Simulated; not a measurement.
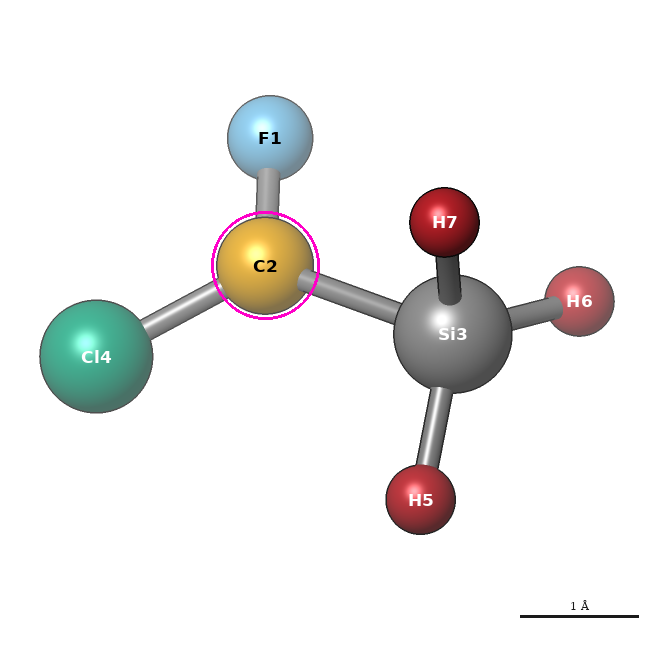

Orthographic view. Depth is shown by fading: the farther an atom, the more it takes the colour of the background. Charge +1, singlet. The computed structure is the end point of a PBE0-D4/def2-TZVP optimisation. No frequency run is at hand to confirm it as a minimum.

Which atoms are bonded to the circled atom?

Answer. The circled atom is C2; it is bonded to F1, Si3, Cl4.

Which atom is nearest the viewer?

Answer. H7, 1.6 Å in front of the mean position.

Which two atoms are farthest apart in space?

Answer. Cl4 and H6, 4.13 Å.

Which atom is farthest from the viewer?

Answer. F1, 1.2 Å behind the mean position.

Time and hardware: the PBE0-D4/def2-TZVP run behind this (7 atoms in its input) took 90 s of wall time on 2 threads of Arm Neoverse V1. The host was shared, and the program was a development build.
